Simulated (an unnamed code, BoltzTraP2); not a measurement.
# KTlI2 (invented, alpha-NaFeO2 type): deformation potentials from strained cells

Wanted: volume and shear deformation potentials of KTlI2 (invented, alpha-NaFeO2 type), with elastic constants from the same runs. The cell was relaxed beforehand at this level; its volume lies 18.7 % under that of the starting entry.

Method: DFT LDA, scalar-relativistic, plane waves, PAW, in the unnamed code.

## Step 1: Set-up

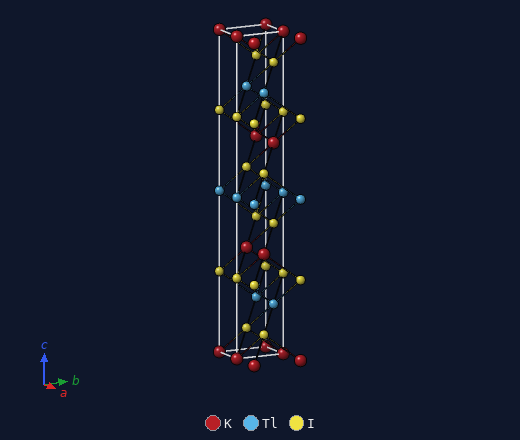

The starting structure, seen slightly off an axis (potassium red, thallium blue, iodine yellow). 2×1×1 cells are drawn. This picture shows the conventional cell, with its axes. Bonds to atoms that aren't drawn are left out. Some periodic images of atoms are drawn too.

## Step 2: Tighter thresholds

The runs that follow take small differences, which need a base closer to rest than an ordinary relaxation gives.

Contents of input.yaml:

```yaml
crystal:
  lattice:
    - [2.3998517204, 1.3855550368, 7.8711603938]
    - [-2.3998517204, 1.3855550368, 7.8711603938]
    - [0.0, -2.7711100736, 7.8711603938]
  atoms:
    - { symbol: K, position: [1.0, 0.0, 0.0] }
    - { symbol: Tl, position: [0.5, 0.5, 0.5] }
    - { symbol: I, position: [0.2497590415, 0.2497590415, 0.2497590415] }
    - { symbol: I, position: [0.7502409585, 0.7502409585, 0.7502409585] }
kpoints:
  mp_grid: { grid: [6, 6, 6] }
hamiltonian:
  xc: lda
scf:
  occupations: { method: fixed }
output:
  forces: true
  stress: true
  eigenvalues: true
relax:
  adjacent_minimum: "off"
  f_tol: 0.001
  max_steps: 60
  cell: { stress_tol: 0.01 }
```

Started as:

```
> dft run input.yaml --threads 2 --pin off --max-ram 5120MiB --backend cpu --events-out ev --progress --plain --runs-dir out
```

Numbers of over 12 decimals in the logs are rounded to 6 here.

Log:

```text
[...]
cell:  # Å, volume = 156.9020 Å³
    - [2.395316, 1.382936, 7.894273]
    - [-2.395316, 1.382936, 7.894273]
    - [0, -2.765873, 7.894273]
  atoms:
    - { symbol: K, position: [1.0, 0.0, -5.551115123125783e-17] }
    - { symbol: Tl, position: [0.500000, 0.500000, 0.500000] }
    - { symbol: I, position: [0.249789, 0.249789, 0.249789] }
    - { symbol: I, position: [0.750211, 0.750211, 0.750211] }
[key lines of the parts left out:]
SCF converged after 6 iterations
Free energy (F): -27358.596531 eV
Fermi energy:    4.433793 eV
P = ⅓ Tr σ = 0.0038 GPa (0.038 kbar)
```

Elapsed: 19 s, on 2 threads of Arm Neoverse V2, shared host; peak memory 0.48 GiB.

Relaxation path:

```csv
step,energy less that of the first step (eV),largest force component (eV/Å),pressure (GPa),volume (Å³)
1,0.0000,0.0011,-0.01,157.04
2,0.0000,0.0004,0.00,156.98
3,-0.0001,0.0003,0.01,156.87
4,-0.0001,0.0002,0.00,156.90
5*,0.0000,0.0002,0.00,156.90
```

Relaxation steps marked * repeat the geometry before them on a plane-wave basis chosen anew for their cell, so energy and pressure can jump there.

Forces are held to the 12 operations that the run works with; a distortion that breaks them can't arise in this run.

```csv
"conventional cell, symmetrised",before,after,change
a (Å),4.800,4.791,-0.2 %
b (Å),4.800,4.791,-0.2 %
c (Å),23.613,23.683,+0.3 %
volume (Å³/atom),39.26,39.23,-0.1 %
```

Numbers from this step:

| Item | Value |
| --- | --- |
| free energy | -27358.5965 eV |
| pressure | 0.003753 GPa |
| energy per atom | -6839.6491 eV |
| volume per atom | 39.23 Å³ |
| VBM k | -0.5, -0.5, -0.5 |
| CBM k | -0.5, -0.5, -0.5 |
| gap on the ground-state mesh | 2.666 eV |
| direct gap on the ground-state mesh | 2.666 eV |

## Step 3: Curvature at the band edges

Central differences along 13 directions give the curvature at each extremum. Two step lengths are used, which the caption names.

Contents of input.yaml:

```yaml
crystal:
  lattice:
    - [2.3953158586, 1.3829362558, 7.8942734147]
    - [-2.3953158586, 1.3829362558, 7.8942734147]
    - [0.0, -2.7658725115, 7.8942734147]
  atoms:
    - { symbol: K, position: [1.0, 0.0, 0.0] }
    - { symbol: Tl, position: [0.5, 0.5, 0.5] }
    - { symbol: I, position: [0.249788834, 0.249788834, 0.249788834] }
    - { symbol: I, position: [0.750211166, 0.750211166, 0.750211166] }
kpoints:
  mp_grid: { grid: [6, 6, 6] }
hamiltonian:
  xc: lda
scf:
  occupations: { method: gaussian, width: 0.01 }
  n_extra_bands: 10
output:
  eigenvalues: true
  eigenstates:
    kpoints:
      - [-0.5, -0.5, -0.5]
      - [-0.496950189, -0.503049811, -0.5]
      - [-0.498239191, -0.498239191, -0.503521618]
      - [-0.489948699, -0.489948699, -0.489948699]
      - [-0.496598378, -0.500911462, -0.50249016]
      - [-0.499088538, -0.503401622, -0.49750984]
      - [-0.490736115, -0.495049199, -0.492892657]
      - [-0.504950801, -0.509263885, -0.507107343]
      [... 204 more points cut here ...]
checkpoint:
  read: start.run
  write: ck
  compress: false
  write_wavefunctions: false
  write_every: 100000
```

Log:

```text
[...]
Crystal: 4 atoms, lattice volume = 156.902 Å³
Basis set: ecut = 420 eV, 2973 PW (Γ), FFT grids on a1−a3, a2−a3, a3
Bands: 38, of which v1, the nominal top of the filled ones, is band 28 counted from 1 (27 counted from 0)
Symmetry: 12 space group operations
[...]
k-points: 32 of 216
[...]
--- Band table (eV; the first three rows and the last of 32) ---
  k-point 0: bands = [... 24 lower, 3.4507, 3.4797, 3.4899, 3.4899, 7.3879, 8.8015, 8.8015, 9.6089, ... 6 higher]
  k-point 1: bands = [... 24 lower, 3.2102, 3.4576, 3.4831, 4.1691, 7.8265, 8.1282, 8.8916, 10.0522, ... 6 higher]
  k-point 2: bands = [... 24 lower, 2.9548, 3.2043, 3.4162, 4.1455, 7.8792, 8.8386, 9.0023, 9.7176, ... 6 higher]
  k-point 31: bands = [... 24 lower, 3.2735, 3.6075, 3.6075, 4.4338, 7.0998, 8.6407, 8.6407, 10.1060, ... 6 higher]
[key lines of the parts left out:]
SCF converged after 3 iterations
Free energy (F): -27358.596531 eV
Fermi energy:    5.766807 eV
```

Run time: 23 s. Hardware: 2 threads; peak memory 0.79 GiB.

Numbers from this step:

| Quantity | Value |
| --- | --- |
| gap | 2.666 eV |
| least direct gap at the extrema | 2.666 eV |

Principal masses from central differences at 0.008 and 0.03 1/Å; none where several bands meet, where no mass tensor could be fitted or where the gap at the point is too small for a parabola. Band extrema:

```csv
band,point,k1,k2,k3,valleys in the zone,degeneracy,E - E_VBM (eV),direct gap there (eV),m1 (m_e),m2 (m_e),m3 (m_e),DOS mass of one valley (m_e),conductivity mass (m_e),non-parabolicity (1/eV)
conduction,T,-0.5,-0.5,-0.5,1,1,2.666,2.666,0.271,0.271,0.872,0.4,0.351,-
conduction,"(-0.01,0.31,0.31)",-0.0112,0.3123,0.3123,6,1,3.065,3.44,0.306,0.417,2.15,0.65,0.49,-
valence,T,-0.5,-0.5,-0.5,1,1,0,2.666,0.445,1.29,1.29,0.906,0.791,-
valence,Γ-S_0 0.42,0.0049,0.1476,-0.1419,6,1,-0.1819,3.697,1.2,1.53,17.1,3.15,1.94,-
```

The refined gap is 2.666 eV, within a few meV of the value on the ground-state mesh. Spin–orbit coupling is left out, and with these heavy atoms it can move the edges and change the masses.

## Step 4: Strained cell: uniform, +0.5 %

Uniform scaling of the cell gives the volume potentials and the stiffness against it.

The cell differs from the one that the last finished run ended in (a 8.365 → 8.407 Å, b 8.365 → 8.407 Å, c 8.365 → 8.407 Å).

Contents of input.yaml:

```yaml
crystal:
  lattice:
    - [2.4072924379, 1.389850937, 7.9337447818]
    - [-2.4072924379, 1.389850937, 7.9337447818]
    - [0.0, -2.7797018741, 7.9337447818]
  atoms:
    - { symbol: K, position: [1.0, 0.0, 0.0] }
    - { symbol: Tl, position: [0.5, 0.5, 0.5] }
    - { symbol: I, position: [0.249788834, 0.249788834, 0.249788834] }
    - { symbol: I, position: [0.750211166, 0.750211166, 0.750211166] }
kpoints:
  mp_grid: { grid: [6, 6, 6] }
hamiltonian:
  xc: lda
scf:
  occupations: { method: gaussian, width: 0.01 }
  n_extra_bands: 7
output:
  forces: true
  stress: true
  eigenvalues: true
  eigenstates:
    kpoints:
      - [0.5, 0.5, 0.5]
      - [0.011183392, -0.312309843, -0.312309843]
      - [-0.312309843, 0.011183392, -0.312309843]
      - [-0.312309843, -0.312309843, 0.011183392]
      - [0.5, 0.5, 0.5]
  write_potential: true
  volumetric_format: npy
relax:
  adjacent_minimum: "off"
  f_tol: 0.002
  max_steps: 30
```

Log:

```text
[...]
--- Relaxed structure (3 steps of the walk, 3 accepted, 0 SCFs on fresh bases) ---
  F+E_penalty+E_count = -27358.59455567 eV   max|allowed force component| = 1.851e-3 eV/Å
  atoms:
    - { symbol: K, position: [1.0, 5.551115123125783e-17, 0.0] }
    - { symbol: Tl, position: [0.500000, 0.500000, 0.5] }
    - { symbol: I, position: [0.249646, 0.249646, 0.249646] }
    - { symbol: I, position: [0.750354, 0.750354, 0.750354] }
[key lines of the parts left out:]
SCF converged after 2 iterations
Free energy (F): -27358.594556 eV
Fermi energy:    5.592210 eV
P = ⅓ Tr σ = -0.2704 GPa (-2.704 kbar)
```

Run time: 12 s. Hardware: 2 threads; peak memory 0.48 GiB; 24 s of CPU time.

No atom moved by 0.005 Å in the relaxation.

From the run's Fermi level; bands 1 to 28 are filled. Levels at the listed points:

```csv
k1,k2,k3,band 26 (eV),band 27 (eV),band 28 (eV),band 29 (eV),band 30 (eV),band 31 (eV)
0.5,0.5,0.5,-2.131,-2.131,-1.343,1.343,2.885,2.885
0.0112,-0.3123,-0.3123,-2.308,-2.267,-1.701,1.745,2.967,3.123
-0.3123,0.0112,-0.3123,-2.308,-2.267,-1.701,1.745,2.967,3.123
-0.3123,-0.3123,0.0112,-2.308,-2.267,-1.701,1.745,2.967,3.123
0.5,0.5,0.5,-2.131,-2.131,-1.343,1.343,2.885,2.885
```

The pressure is -0.27 GPa.

## Step 5: Strained cell: uniform, -0.5 %

The opposite sign, so that central differences cancel the even orders.

The cell differs from the one that the last finished run ended in (a 8.407 → 8.323 Å, b 8.407 → 8.323 Å, c 8.407 → 8.323 Å).

Changes to input.yaml since step 4:

```diff
@@ -2,5 +2,5 @@
   lattice:
-    - [2.4072924379, 1.389850937, 7.9337447818]
-    - [-2.4072924379, 1.389850937, 7.9337447818]
-    - [0.0, -2.7797018741, 7.9337447818]
+    - [2.3833392793, 1.3760215745, 7.8548020477]
+    - [-2.3833392793, 1.3760215745, 7.8548020477]
+    - [0.0, -2.752043149, 7.8548020477]
   atoms:
```

Log:

```text
[...]
Crystal: 4 atoms, lattice volume = 154.560 Å³
Basis set: ecut = 420 eV, 2967 PW (Γ), FFT grids on a1−a2, a2, −a2+a3
Bands: 35, of which v1, the nominal top of the filled ones, is band 28 counted from 1 (27 counted from 0)
Symmetry: 12 space group operations
[...]
k-points: 32 of 216
[...]
--- Relaxed structure (3 steps of the walk, 3 accepted, 0 SCFs on fresh bases) ---
  F+E_penalty+E_count = -27358.59434343 eV   max|allowed force component| = 1.246e-3 eV/Å
  atoms:
    - { symbol: K, position: [1.0, 1.1102230246251565e-16, -5.551115123125783e-17] }
    - { symbol: Tl, position: [0.500000, 0.500000, 0.5] }
    - { symbol: I, position: [0.249933, 0.249933, 0.249933] }
    - { symbol: I, position: [0.750067, 0.750067, 0.750067] }
[key lines of the parts left out:]
SCF converged after 2 iterations
Free energy (F): -27358.594343 eV
Fermi energy:    5.945619 eV
P = ⅓ Tr σ = 0.3007 GPa (3.007 kbar)
```

It took 13 s on 2 threads; peak memory 0.47 GiB.

No atom moved by 0.005 Å in the relaxation.

From the run's Fermi level; bands 1 to 28 are filled. Levels at the listed points:

```csv
k1,k2,k3,band 26 (eV),band 27 (eV),band 28 (eV),band 29 (eV),band 30 (eV),band 31 (eV)
0.5,0.5,0.5,-2.188,-2.188,-1.323,1.323,2.862,2.862
0.0112,-0.3123,-0.3123,-2.379,-2.336,-1.715,1.718,2.952,3.11
-0.3123,0.0112,-0.3123,-2.379,-2.336,-1.715,1.718,2.952,3.11
-0.3123,-0.3123,0.0112,-2.379,-2.336,-1.715,1.718,2.952,3.11
0.5,0.5,0.5,-2.188,-2.188,-1.323,1.323,2.862,2.862
```

The pressure is 0.30 GPa.

## Step 6: Strained cell: along x, +0.5 %

A stretch along x gives the potentials and stresses for that axis.

The cell differs from the one that the last finished run ended in (a 8.323 → 8.368 Å, b 8.323 → 8.368 Å, c 8.323 → 8.365 Å).

Changes to input.yaml since step 5:

```diff
@@ -2,5 +2,5 @@
   lattice:
-    - [2.3833392793, 1.3760215745, 7.8548020477]
-    - [-2.3833392793, 1.3760215745, 7.8548020477]
-    - [0.0, -2.752043149, 7.8548020477]
+    - [2.4072924379, 1.3829362558, 7.8942734147]
+    - [-2.4072924379, 1.3829362558, 7.8942734147]
+    - [0.0, -2.7658725115, 7.8942734147]
   atoms:
```

Log:

```text
[...]
Crystal: 4 atoms, lattice volume = 157.686 Å³
Basis set: ecut = 420 eV, 2997 PW (Γ), FFT grids on a1−a2, a2, −a2+a3
Bands: 35, of which v1, the nominal top of the filled ones, is band 28 counted from 1 (27 counted from 0)
Symmetry: 4 space group operations
[...]
k-points: 68 of 216
[...]
--- Relaxed structure (2 steps of the walk, 2 accepted, 0 SCFs on fresh bases) ---
  F+E_penalty+E_count = -27358.59620088 eV   max|allowed force component| = 6.772e-4 eV/Å
  atoms:
    - { symbol: K, position: [1.0, -5.551115123125783e-17, -5.551115123125783e-17] }
    - { symbol: Tl, position: [0.5, 0.5, 0.5] }
    - { symbol: I, position: [0.249668, 0.249668, 0.249877] }
    - { symbol: I, position: [0.750332, 0.750332, 0.750123] }
[key lines of the parts left out:]
SCF converged after 4 iterations
Free energy (F): -27358.596201 eV
Fermi energy:    5.705203 eV
P = ⅓ Tr σ = -0.0887 GPa (-0.887 kbar)
```

Run time: 18 s. Hardware: 2 threads; peak memory 0.58 GiB; 35 s of CPU time.

No atom moved by 0.005 Å in the relaxation.

From the run's Fermi level; bands 1 to 28 are filled. Levels at the listed points:

```csv
k1,k2,k3,band 26 (eV),band 27 (eV),band 28 (eV),band 29 (eV),band 30 (eV),band 31 (eV)
0.5,0.5,0.5,-2.155,-2.145,-1.335,1.335,2.861,2.885
0.0112,-0.3123,-0.3123,-2.323,-2.284,-1.7,1.742,2.962,3.127
-0.3123,0.0112,-0.3123,-2.323,-2.284,-1.7,1.742,2.962,3.127
-0.3123,-0.3123,0.0112,-2.326,-2.296,-1.708,1.731,2.973,3.105
0.5,0.5,0.5,-2.155,-2.145,-1.335,1.335,2.861,2.885
```

## Step 7: Strained cell: along x, -0.5 %

The opposite sign, so that central differences cancel the even orders.

The cell differs from the one that the last finished run ended in (γ 33.4 → 33.1°; other edges change by under 0.2 %).

Changes to input.yaml since step 6:

```diff
@@ -2,4 +2,4 @@
   lattice:
-    - [2.4072924379, 1.3829362558, 7.8942734147]
-    - [-2.4072924379, 1.3829362558, 7.8942734147]
+    - [2.3833392793, 1.3829362558, 7.8942734147]
+    - [-2.3833392793, 1.3829362558, 7.8942734147]
     - [0.0, -2.7658725115, 7.8942734147]
```

Log:

```text
[...]
Crystal: 4 atoms, lattice volume = 156.117 Å³
Basis set: ecut = 420 eV, 2967 PW (Γ), FFT grids on a1−a2, a2, −a2+a3
Bands: 35, of which v1, the nominal top of the filled ones, is band 28 counted from 1 (27 counted from 0)
Symmetry: 4 space group operations
[...]
k-points: 68 of 216
[...]
k-point 67: bands = [... 24 lower, 3.3280, 3.6552, 3.6663, 4.4983, 7.1599, 8.6922, 8.7159, 10.1568, ... 3 higher]
--- Relaxed structure (2 steps of the walk, 2 accepted, 0 SCFs on fresh bases) ---
  F+E_penalty+E_count = -27358.59615406 eV   max|allowed force component| = 6.251e-4 eV/Å
  atoms:
    - { symbol: K, position: [1.0, 0.0, 0.0] }
    - { symbol: Tl, position: [0.5, 0.5, 0.5] }
    - { symbol: I, position: [0.249904, 0.249904, 0.249687] }
    - { symbol: I, position: [0.750096, 0.750096, 0.750313] }
[key lines of the parts left out:]
SCF converged after 4 iterations
Free energy (F): -27358.596154 eV
Fermi energy:    5.829099 eV
P = ⅓ Tr σ = 0.0997 GPa (0.997 kbar)
```

Run time: 20 s. Hardware: 2 threads; peak memory 0.57 GiB.

Hardly anything moved in the relaxation; the energy changed by under 0.2 meV an atom.

From the run's Fermi level; bands 1 to 28 are filled. Levels at the listed points:

```csv
k1,k2,k3,band 26 (eV),band 27 (eV),band 28 (eV),band 29 (eV),band 30 (eV),band 31 (eV)
0.5,0.5,0.5,-2.174,-2.163,-1.331,1.331,2.863,2.887
0.0112,-0.3123,-0.3123,-2.364,-2.318,-1.716,1.722,2.958,3.108
-0.3123,0.0112,-0.3123,-2.364,-2.318,-1.716,1.722,2.958,3.108
-0.3123,-0.3123,0.0112,-2.36,-2.305,-1.708,1.733,2.948,3.13
0.5,0.5,0.5,-2.174,-2.163,-1.331,1.331,2.863,2.887
```

## Step 8: Strained cell: along z, +0.5 %

A stretch along z gives the potentials and stresses for that axis.

The cell differs from the one that the last finished run ended in (a 8.361 → 8.402 Å, b 8.361 → 8.402 Å, c 8.365 → 8.402 Å).

Changes to input.yaml since step 7:

```diff
@@ -2,5 +2,5 @@
   lattice:
-    - [2.3833392793, 1.3829362558, 7.8942734147]
-    - [-2.3833392793, 1.3829362558, 7.8942734147]
-    - [0.0, -2.7658725115, 7.8942734147]
+    - [2.3953158586, 1.3829362558, 7.9337447818]
+    - [-2.3953158586, 1.3829362558, 7.9337447818]
+    - [0.0, -2.7658725115, 7.9337447818]
   atoms:
```

Log:

```text
[...]
Crystal: 4 atoms, lattice volume = 157.686 Å³
Basis set: ecut = 420 eV, 2991 PW (Γ), FFT grids on a1−a2, a2, −a2+a3
Bands: 35, of which v1, the nominal top of the filled ones, is band 28 counted from 1 (27 counted from 0)
Symmetry: 12 space group operations
[...]
k-points: 32 of 216
[...]
--- Relaxed structure (2 steps of the walk, 2 accepted, 0 SCFs on fresh bases) ---
  F+E_penalty+E_count = -27358.59626914 eV   max|allowed force component| = 5.071e-4 eV/Å
  atoms:
    - { symbol: K, position: [1.0, 0.0, -5.551115123125783e-17] }
    - { symbol: Tl, position: [0.500000, 0.500000, 0.500000] }
    - { symbol: I, position: [0.249736, 0.249736, 0.249736] }
    - { symbol: I, position: [0.750264, 0.750264, 0.750264] }
[key lines of the parts left out:]
SCF converged after 4 iterations
Free energy (F): -27358.596269 eV
Fermi energy:    5.714262 eV
P = ⅓ Tr σ = -0.0919 GPa (-0.919 kbar)
```

It took 9 s on 2 threads; peak memory 0.48 GiB.

From the run's Fermi level; bands 1 to 28 are filled. Levels at the listed points:

```csv
k1,k2,k3,band 26 (eV),band 27 (eV),band 28 (eV),band 29 (eV),band 30 (eV),band 31 (eV)
0.5,0.5,0.5,-2.149,-2.149,-1.339,1.339,2.887,2.887
0.0112,-0.3123,-0.3123,-2.346,-2.292,-1.711,1.732,2.957,3.119
-0.3123,0.0112,-0.3123,-2.346,-2.292,-1.711,1.732,2.957,3.119
-0.3123,-0.3123,0.0112,-2.346,-2.292,-1.711,1.732,2.957,3.119
0.5,0.5,0.5,-2.149,-2.149,-1.339,1.339,2.887,2.887
```

(Part 1 of 2 ends here.)

[Launcher and loader lines and one remark on files are left out of these logs.]

[Logs are printed without paths, hosts, clocks, repeated set-up lines and the standing remarks that a program may print on its own settings, such as how far it seeks lower states.]

[Hosts, paths, dates, database ids (printed as entryN), source tags and the programs' standing remarks are cut or masked in the printed files.]
